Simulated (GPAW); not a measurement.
# Deformation density of TiO₂

TiO₂ in the tetragonal space group P4₂/mnm; a = 4.648 Å and c = 2.972 Å. Plotted is the PBE density from GPAW (a 550 eV cutoff and 4 × 4 × 6 k-points) minus the superposed densities of free spherical atoms, in a plane that holds the shortest Ti–O distance. The geometry is the one relaxed with PBE. Green marks more electrons than in the free atoms, pink fewer; grey discs hide the 0.65 Å about each nucleus in or near the plane.

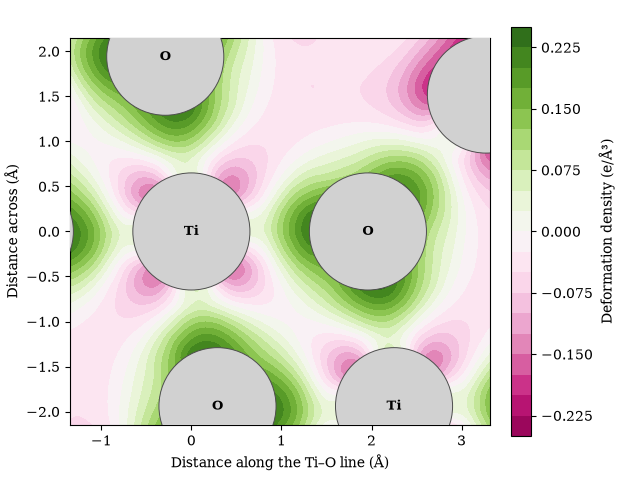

Ti and O are 1.96 Å apart. Halfway between them the deformation density is 0.119 e/Å³. Counted over the region closer to an atom than to any other, the charges are O −0.25 e and Ti +0.50 e (positive where electrons were lost).

Unless a measurement is named, the values are calculated.

Measured cost: 16 s on 4 MPI ranks of Arm Neoverse V2, shared host (GPAW, SCF and density, PBE, TiO2, 6 atoms, k-mesh 6×4×4, cutoff 550 eV).
